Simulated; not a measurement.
# 96B₂O₃–4CaO (mol %) glass: distribution of bond angles

A 96B₂O₃–4CaO (mol %) glass at 1.99 g/cm³. The cell comes from a melt at 3000 K, run with Guillot and Sator's pair potential (2007) with the boron terms of Wang and co-workers (2018) and cooled to 300 K at 10 K/ps. After that cell and atoms were relaxed with PBE.

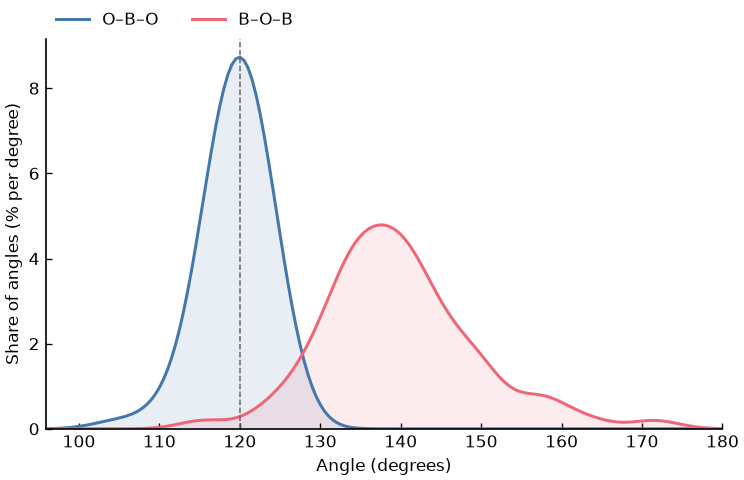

The O–B–O angles average 119.5° with a standard deviation of 3.8°; 45 of the 46 B atoms have three neighbours, and a flat triangle has 120.0° (dashed). The B–O–B angles average 139.8° with a standard deviation of 9.6°. So the units are much alike, while the way they join varies: that is where the disorder of the network sits. Real B₂O₃ glass holds many flat rings of three boron atoms (boroxol rings); in this cell there are none. The curves are smoothed by 3°.

Unless a measurement is named, the values are calculated.

The run (cell relaxation, PBE, CaB46O70, 117 atoms, k-mesh 1×1×1, cutoff 420 eV) took 3.6 min on 4 threads of Intel Xeon 6975P-C (Granite Rapids), shared host.
